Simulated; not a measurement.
## Single-point calculation of Ta$_{3}$I

The run: single-point calculation of Ta$_{3}$I (Fm-3m, 4 atoms in the cell). Method and program: DFT, r2SCAN, plane waves, PAW, no spin polarisation.

The structure was made by swapping elements on the sites of another compound; it need not be a known phase. Figures and captions count atoms from 1; the log counts them from 0 in places.

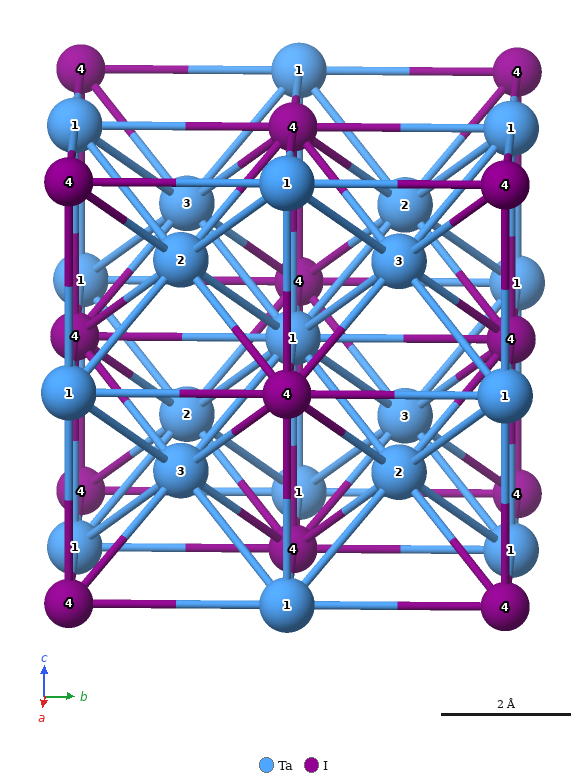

Fig. 1: The input geometry (ball-and-stick view of the cell 4 times as large as that of the calculation, set on its symmetry axes, seen at an oblique angle; atoms are numbered from 1 in the order of the input).

Input file:
```yaml
crystal:
  lattice:
    - [0.0, 3.3958586466, 3.3958586466]
    - [3.3958586466, 0.0, 3.3958586466]
    - [3.3958586466, 3.3958586466, 0.0]
  atoms:
    - { symbol: Ta, position: [0.5, 0.5, 0.5] }
    - { symbol: Ta, position: [0.25, 0.25, 0.25] }
    - { symbol: Ta, position: [0.75, 0.75, 0.75] }
    - { symbol: I, position: [0.0, 0.0, 0.0] }
kpoints:
  mp_grid: { grid: [8, 8, 8] }
hamiltonian:
  xc: r2scan
scf:
  occupations: { method: gaussian, width: 0.1 }
  mixing: { preconditioner: ldos }
output:
  forces: true
  eigenvalues: true
  stress: true
```

Run as:
```bash
dft run input.yaml --threads 1 --pin off --max-ram 2560MiB --backend cpu --events-out ev --progress --plain --runs-dir out
```

What the program printed:
```
Engine: dft, aarch64-unknown-linux-gnu
Pseudopotentials: kind: paw
Pseudopotential: Ta, paw, valence charge 13, recommended cutoff 500 eV (meta_gga), Ta.paw
Pseudopotential: I, paw, valence charge 17, recommended cutoff 500 eV (meta_gga), I.paw
Functional definition: r2SCAN
  parameter k0 = 0.174
  parameter k1 = 0.065
  parameter a1 = 4.9479
  exchange = r2scan_x(k0 = k0, k1 = k1, a1 = a1)
  correlation = r2scan_c
Crystal: 4 atoms, lattice volume = 78.321 Å³
Basis set: ecut = 500 eV, 1989 PW (Γ), exchange–correlation on 144×144×144 points (64 copies of the dense FFT grid, shifted against one another)
Bands: 34, of which v1, the nominal top of the filled ones, is band 28 counted from 1 (27 counted from 0)
Symmetry: 48 space group operations
Space group: Fm-3m (ITA 225), of the structure as read, at distance tolerance 4.3e-5 Å
k-points: 29 of 512
Non-local potential: Ta, projectors of the file, l = 0: 3, l = 1: 2, l = 2: 2, l = 3: 1
Non-local potential: I, projectors of the file, l = 0: 2, l = 1: 2, l = 2: 2, l = 3: 2
PAW form: soft (Blöchl's): semilocal exchange-correlation on the pseudo side does not see the compensation charge
PAW frozen core: Ta, regenerated for the run's functional (the file was generated under x = pbe(κ = 0.804, μ = 0.2195149727645171), c = pbe(β = 0.06672455060314922))
PAW frozen core: I, regenerated for the run's functional (the file was generated under x = pbe(κ = 0.804, μ = 0.2195149727645171), c = pbe(β = 0.06672455060314922))
PAW one-centre angular grid: Ta, 590 points (default); XC on 160 Gauss nodes
PAW one-centre angular grid: I, 590 points (default); XC on 160 Gauss nodes
Initial density: superposition of atomic densities (neutral atoms: chi_scale 0, normalization atom), corrected by the library's trained network
Initial wavefunctions: pseudopotential atomic-orbital guess
Functional: x = r2scan, c = r2scan; τ floored in thin density (d = 2e-4 eV/Å³)
SCF iter   1: F=—  HF=-37357.279361 eV  |F-HF|=—  |Δ(HF+E_count)|=         —  Δρ=6.42e-3  dr2=2.11e-2  dr2_τ=5.25e-2  ethr=1.77e-3  ⟨swp⟩=6.0  Hψ=4293  notcnv=0
SCF iter   2: F=—  HF=-37357.358639 eV  |F-HF|=—  |Δ(HF+E_count)|=   7.93e-2  Δρ=1.68e-3  dr2=1.81e-3  dr2_τ=7.26e-4  ethr=3.77e-5  ⟨swp⟩=2.0  Hψ=1940  notcnv=0  defer=29
SCF iter   3: F=—  HF=-37357.359556 eV  |F-HF|=—  |Δ(HF+E_count)|=   9.17e-4  Δρ=5.74e-4  dr2=2.11e-4  dr2_τ=4.52e-5  ethr=3.24e-6  ⟨swp⟩=2.0  Hψ=1711  notcnv=0  defer=29
SCF iter   4: F=—  HF=-37357.359680 eV  |F-HF|=—  |Δ(HF+E_count)|=   1.24e-4  Δρ=1.77e-4  dr2=3.40e-5  dr2_τ=9.85e-6  ethr=3.76e-7  ⟨swp⟩=2.0  Hψ=1369  notcnv=0  defer=29
SCF iter   5: F=—  HF=-37357.359682 eV  |F-HF|=—  |Δ(HF+E_count)|=   2.12e-6  Δρ=3.73e-5  dr2=5.15e-7  dr2_τ=3.00e-7  ethr=6.07e-8  ⟨swp⟩=2.0  Hψ=1256  notcnv=0  defer=29
SCF iter   6: F=—  HF=-37357.359683 eV  |F-HF|=—  |Δ(HF+E_count)|=   6.39e-7  Δρ=1.14e-5  dr2=1.40e-7  dr2_τ=1.03e-8  ethr=1.79e-10  ⟨swp⟩=10.3  Hψ=4828  notcnv=0
SCF iter   7: F=-37357.359683 eV  HF=-37357.359683 eV  |F-HF|=4.21e-9  |Δ(HF+E_count)|=   4.60e-8  Δρ=2.55e-6  dr2=8.31e-9  dr2_τ=2.11e-10  ethr=1.79e-10  ⟨swp⟩=4.3  Hψ=3321  notcnv=0
SCF 1 converged in 7 iterations: F = -37357.359683 eV  dr2 = 8.31e-9
  greatest PAW one-centre occupation: 0.999 electrons in one spin orbital (limit 2), on the I atom at site 3 (counted from 0), in its partial waves of l = 2
SCF converged after 7 iterations
Free energy (F): -37357.359683 eV
Harris-Foulkes:  -37357.359683 eV  (|F-HF|=4.21e-9)
Internal energy: -37357.336126 eV  (E = F + TS)
E sigma→0 (E₀):  -37357.347904 eV
Entropy (-TS):   -0.023556 eV (-5.889 meV/atom)
Fermi energy:    18.147381 eV
--- Per-component energies (eV) ---
  E_band       = -629.578615
  E_kinetic    = 1290.805282
  E_local      = -3002.347124  (includes V_loc(G=0)·N_el)
  E_nonlocal   = -46.907899
  E_hartree    = 1339.127893
  E_xc         = -734.104214
  E_vxc        = -806.505358  (∫ρ·V_xc dr)
  E_paw        = -30105.608729  (= ΣΔE_a)
  E_vpaw       = -784.870284  (= ΣTr[D̂ρ^β])
  E_aug_tail   = 0.000207  (compensation charges beyond the density's cutoff)
  E_vtau       = 41.991589  (kinetic-family band-sum trace: ∫τ·v_τ [+ j·A + Jᵃ·Aᵃ] dr)
  E_ewald      = -6096.105753
  E_core_change = -2.195788  (= ΣΔE_core)
  E_smearing   = -0.023556  (= −TS)
  E_closure    = 0.000000  (closes the sum)
  Σ components = -37357.359683   (vs F -37357.359683, Δ=0.00e0)
--- Forces (eV/Å), atoms counted from 1 ---
  atom   1  Ta     0.00000000    -0.00000000    -0.00000000
  atom   2  Ta    -0.00000000    -0.00000000     0.00000000
  atom   3  Ta     0.00000000     0.00000000    -0.00000000
  atom   4  I      0.00000000    -0.00000000     0.00000000
  max |Σ_I F_I| component: 9.25e-18 eV/Å
--- Stress (GPa, compression-positive) ---
       -2.386122       0.000000      -0.000000
        0.000000      -2.386122       0.000000
        0.000000       0.000000      -2.386122
  P = ⅓ Tr σ = -2.3861 GPa (-23.861 kbar)
--- Band table (eV; the first three rows and the last of 29) ---
  k-point 0: bands = ["-51.5774", "-51.5511", "-51.2239", "-30.7598", "-30.7598", "-30.7598", "-30.7417", "-30.7417", "-17.5245", "-17.5245", "-17.5245", "-17.5161", "-17.5161", "-17.5161", "-16.9837", "-16.9837", "-16.9837", "1.5149", "11.3469", "11.3469", "11.3469", "13.7824", "14.6128", "14.6128", "16.8674", "16.8674", "16.8674", "20.0037", "20.0037", "20.0037", "20.1744", "20.1744", "20.1744", "21.9016"]
  k-point 1: bands = ["-51.5758", "-51.5517", "-51.2248", "-30.7598", "-30.7598", "-30.7597", "-30.7417", "-30.7417", "-17.5757", "-17.5549", "-17.5549", "-17.4903", "-17.4903", "-17.4569", "-16.9948", "-16.9792", "-16.9792", "1.5848", "10.8824", "11.3284", "11.3284", "14.5677", "14.8332", "14.8332", "16.5172", "16.8026", "16.8026", "19.0793", "19.4809", "19.4809", "20.5441", "20.5441", "20.9674", "21.7927"]
  k-point 2: bands = ["-51.5716", "-51.5536", "-51.2272", "-30.7597", "-30.7597", "-30.7594", "-30.7417", "-30.7417", "-17.6009", "-17.5865", "-17.5865", "-17.4697", "-17.4697", "-17.4204", "-17.0134", "-16.9683", "-16.9683", "1.7546", "10.2433", "11.3002", "11.3002", "15.3986", "15.3986", "15.5965", "16.2772", "16.6849", "16.6849", "18.2007", "18.8589", "18.8589", "20.4517", "20.4517", "21.6458", "21.6529"]
  k-point 28: bands = ["-51.5598", "-51.5598", "-51.2331", "-30.7594", "-30.7592", "-30.7592", "-30.7417", "-30.7416", "-17.7397", "-17.5813", "-17.5813", "-17.5478", "-17.3610", "-17.3583", "-16.9972", "-16.9972", "-16.9335", "2.0799", "10.5484", "10.5484", "11.4547", "14.1428", "15.7346", "15.7346", "16.9180", "17.4363", "17.4363", "17.4806", "19.0466", "19.3337", "19.3752", "19.3752", "19.9683", "21.8562"]
```

Results in brief:

| quantity | value |
| --- | --- |
| outcome | converged |
| space group (tolerance 0.01 Å) | Fm-3m (225) |
| electrons treated | 56 |
| free energy | −37357.3597 eV |
| Fermi energy | 18.147 eV |
| gap on the k-point mesh | none (metallic) |
| pressure | −2.39 GPa |
| largest force (length of the vector) | under 0.001 eV/Å |
| hardware | 1 thread of Arm Neoverse V2, 112 GiB of memory available, shared host |
| wall time | 10 s |
| peak memory | 0.57 GiB |

Settings chosen away from the usual ones: hamiltonian.xc set to r2scan (from pbe); scf.mixing.preconditioner set to ldos; kpoints.mp_grid.grid set to [8, 8, 8] (from [12, 12, 12]); basis.ecutwfc removed. These settings are looser than, or depart from, a standard set-up, so the numbers are not reference values for this system. Spin–orbit coupling is left out, which matters for Ta.
